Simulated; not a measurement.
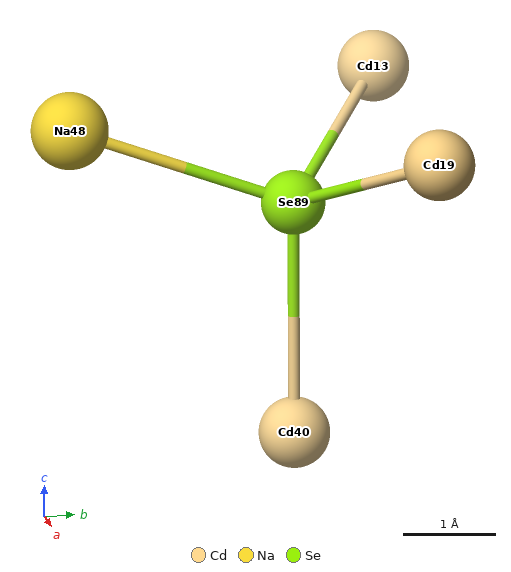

Starting structure of a defect cell of composition Cd₄₇NaSe₄₈ (cell charge −1). A ball-and-stick model of the atoms within 4.2 Å of the atom that moves most (axes of the cell of the calculation (origin shifted)), seen slightly off an axis.

Method: DFT, PBEsol, PAW, plane waves.

(plane-wave cutoff 420 eV; k-point mesh 1 × 1 × 1; mesh shifted by (0.25, 0.25, 0.25); no spin polarisation; atoms relaxed in a fixed cell; force threshold 0.03 eV/Å; at most 80 steps)

```xyz
96
Lattice="12.9067 0.0000 0.0000 0.0000 14.9033 0.0000 0.0000 0.0000 14.0415" Properties=species:S:1:pos:R:3 pbc="T T T"
Cd   12.8995    2.4679   14.0259
Cd    0.0564    2.5112    7.0572
Cd    4.3033    2.4855   14.0371
Cd    4.3177    2.4702    7.0230
Cd    2.1526    6.1994   14.0307
Cd    2.1746    6.1834    7.0223
Cd    0.0187    9.9401   14.0281
Cd   12.9001    9.9446    7.0234
Cd    8.6064    2.4825   14.0206
Cd    8.6082    2.4929    7.0115
Cd    6.4305    6.1953   14.0278
Cd    4.3146    9.9491   14.0342
Cd    4.2746    9.9590    7.0130
Cd    2.1572   13.6782    0.0161
Cd    2.1345   13.6672    7.0115
Cd   10.7545    6.2157   13.9973
Cd   10.7466    6.2188    7.0359
Cd    8.6052    9.9436   14.0358
Cd    8.6215    9.9058    7.0359
Cd    6.4399   13.6657    0.0361
Cd    6.4702   13.6938    6.9937
Cd   10.7732   13.6917   14.0065
Cd   10.7519   13.6150    7.0051
Cd    2.1363    1.2745    3.5013
Cd    2.1345    1.2291   10.5785
Cd    0.0050    4.9645    3.5344
Cd   12.8775    4.9717   10.5368
Cd    6.4606    1.2301    3.5356
Cd    6.4604    1.2447   10.5262
Cd    4.3027    4.9870    3.5228
Cd    4.3134    4.9521   10.5266
Cd    2.1639    8.7473    3.5309
Cd    2.1381    8.7151   10.5216
Cd   12.9013   12.4276    3.5276
Cd   12.8995   12.4155   10.5634
Cd   10.7544    1.2425    3.5312
Cd   10.7226    1.2710   10.5146
Cd    8.5933    4.9675    3.5063
Cd    8.5823    4.9779   10.5382
Cd    6.4511    8.6911    3.5113
Cd    6.4555    8.6587   10.5570
Cd    4.2641   12.4226    3.5292
Cd    4.3173   12.4060   10.5557
Cd   10.7420    8.6702    3.4944
Cd   10.7746    8.7191   10.5387
Cd    8.5720   12.4084    3.5469
Cd    8.6092   12.4090   10.5152
Na    6.3984    6.2118    7.0131
Se    0.0075    2.5217    2.6038
Se   12.9018    2.5181    9.6780
Se    4.2914    2.5111    2.6481
Se    4.3165    2.5056    9.6979
Se    2.1583    6.2153    2.6657
Se    2.1492    6.2651    9.6415
Se   12.8812    9.9390    2.6293
Se   12.8825    9.9460    9.6162
Se    8.6125    2.5086    2.6011
Se    8.6158    2.4904    9.6145
Se    6.3865    6.2250    2.6383
Se    6.4235    6.2373    9.6601
Se    4.3019    9.9360    2.6375
Se    4.2868    9.9773    9.6613
Se    2.1417   13.6452    2.6399
Se    2.1311   13.6468    9.6298
Se   10.7518    6.2171    2.6468
Se   10.7663    6.1508    9.6342
Se    8.6096    9.9265    2.6286
Se    8.6359    9.8897    9.6665
Se    6.4408   13.6502    2.6154
Se    6.4833   13.6207    9.6592
Se   10.7468   13.6350    2.6498
Se   10.7303   13.6641    9.6502
Se    2.1212    1.2520    6.1248
Se    2.1440    1.2183   13.1707
Se    0.0050    4.9550    6.1377
Se   12.8991    4.9646   13.1708
Se    6.4590    1.2184    6.1273
Se    6.4461    1.2270   13.1804
Se    4.3269    4.9124    6.1605
Se    4.2707    4.9677   13.1324
Se    2.1590    8.6949    6.1368
Se    2.2022    8.7146   13.1617
Se   12.8983   12.4498    6.1626
Se    0.0150   12.4025   13.1514
Se   10.7382    1.2487    6.2097
Se   10.7562    1.2187   13.2051
Se    8.5761    5.0020    6.1805
Se    8.6219    4.9458   13.1776
Se    6.5015    8.6684    6.1188
Se    6.4485    8.7076   13.1414
Se    4.3235   12.4285    6.1371
Se    4.2742   12.4186   13.1961
Se   10.7579    8.6832    6.1502
Se   10.7456    8.6913   13.1899
Se    8.5601   12.4054    6.1327
Se    8.6170   12.4269   13.1725
```

Predict the outcome.

Se89 moves most: 0.16 Å roughly along [−1 2 0]. By element the largest moves are Se 0.16 Å, Cd 0.09 Å, Na 0.06 Å. The cell stays as it was. Near-neighbour distances that change, for instance: Cd13–Se89 2.725 → 2.581 Å, Na48–Se89 2.616 → 2.737 Å, Cd19–Se89 2.620 → 2.583 Å, Cd40–Se89 2.608 → 2.592 Å. Among the angles between lasting bonds that change: Cd13–Se89–Cd40 107.9° → 111.3°, Cd19–Se89–Na48 110.8° → 107.6°, Cd40–Se89–Na48 110.4° → 107.5°. Over 4 geometry steps the energy falls by 0.614 eV per cell of the calculation. Largest force component: 0.82 eV/Å at the start, 0.0066 eV/Å at the end.

Step by step:

```csv
step,"E − E(0), meV/atom","largest force component, eV/Å"
0,0.00,0.8156
1,-4.65,0.6237
2,-6.33,0.0556
3,-6.38,0.0342
4,-6.39,0.0066
```

The end point in the same view:

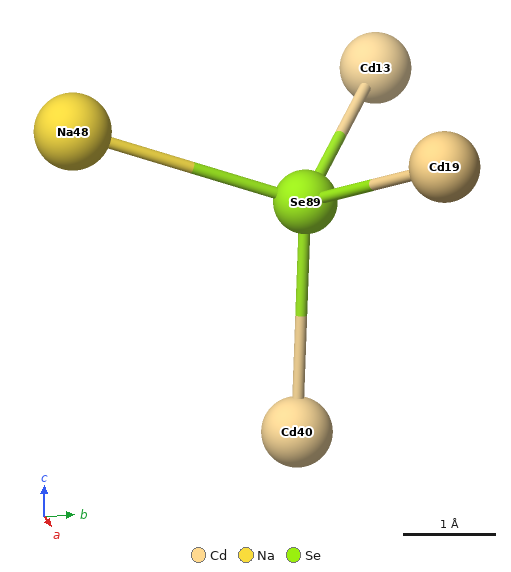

Limits of the set-up: the cell is charged, on a uniform background, and energies carry no finite-size correction.

Time and hardware: the PBEsol relaxation behind this (96 atoms in its input) took 18 s of wall time on one NVIDIA GB300 GPU, with 8 threads of Arm Neoverse V2. Launch command: `dft run in.yaml --threads 8 --pin off --max-ram 118750MiB --runs-dir r --events-out ev --progress --plain --backend cuda --devices 0,`. The host was shared, so the time is rough. The program was a development build.
